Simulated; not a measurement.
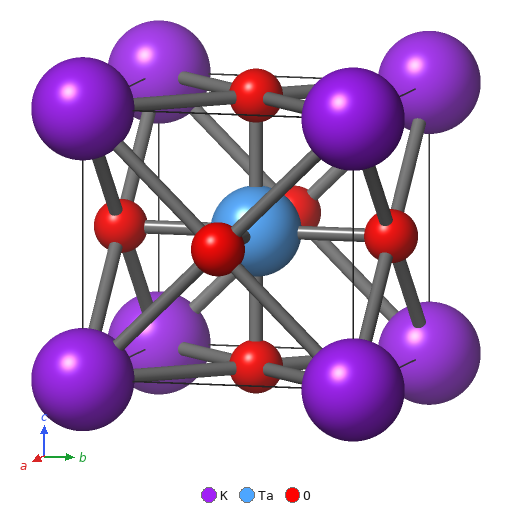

System: KTaO₃, space group P4/mmm (No. 123) (cell built by us, not taken from a database). The picture shows the cell.

Structure:
```yaml
crystal:
  lattice:
    - [4.06993, 0.00000, 0.00000]
    - [0.00000, 4.06993, 0.00000]
    - [0.00000, 0.00000, 3.96330]
  atoms:
    - { symbol: K, position: [0.00000, 0.00000, 0.00000] }
    - { symbol: Ta, position: [0.50000, 0.50000, 0.50000] }
    - { symbol: O, position: [0.50000, 0.50000, 0.00000] }
    - { symbol: O, position: [0.50000, 0.00000, 0.50000] }
    - { symbol: O, position: [0.00000, 0.50000, 0.50000] }
```

Method: Born effective charges by linear response at the zone centre, in units of the proton charge, Cartesian axes of the given cell; DFT, r2SCAN, plane waves, PAW. Level: r2SCAN, no spin polarisation.

```csv
setting,value
periodic directions,3
potentials,PAW
wave cutoff,500 eV
k mesh,6×6×6
```

Predict the mean Born effective charge of each atom. The cases: K; Ta; O 1; O 2; O 3.

The largest in size is that of Ta, 8.60 e, and the charges add up to 0.00 e. O 1 is the most anisotropic: its diagonal components run from −6.61 to −1.64 e.

```json
{"atom": "K", "mean Born effective charge (e)": "1.1", "Born charge xx (e)": "1.127", "Born charge zz (e)": "1.136"}
{"atom": "Ta", "mean Born effective charge (e)": "8.6", "Born charge xx (e)": "8.527", "Born charge zz (e)": "8.740"}
{"atom": "O 1", "mean Born effective charge (e)": "-3.3", "Born charge xx (e)": "-1.637", "Born charge zz (e)": "-6.610"}
{"atom": "O 2", "mean Born effective charge (e)": "-3.2", "Born charge xx (e)": "-1.656", "Born charge zz (e)": "-1.633"}
{"atom": "O 3", "mean Born effective charge (e)": "-3.2", "Born charge xx (e)": "-6.361", "Born charge zz (e)": "-1.633"}
```

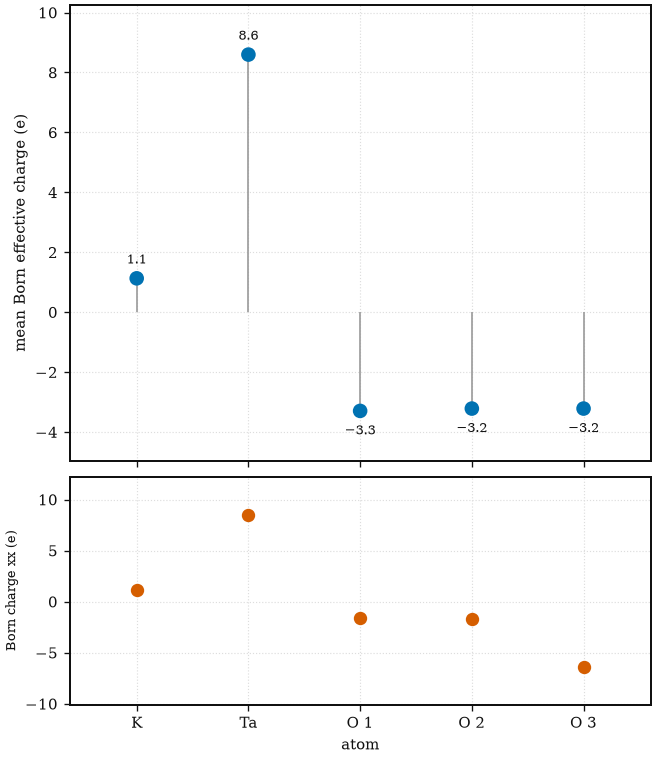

Note: empty bands loosely converged; reference bands not vouched for.

Time and hardware: the run behind this (5 atoms in its input) took 56 s (wall time) on one NVIDIA H100 GPU, with 2 threads of AMD EPYC 7R13 (Zen 3). The host was shared, and the program was a development build.
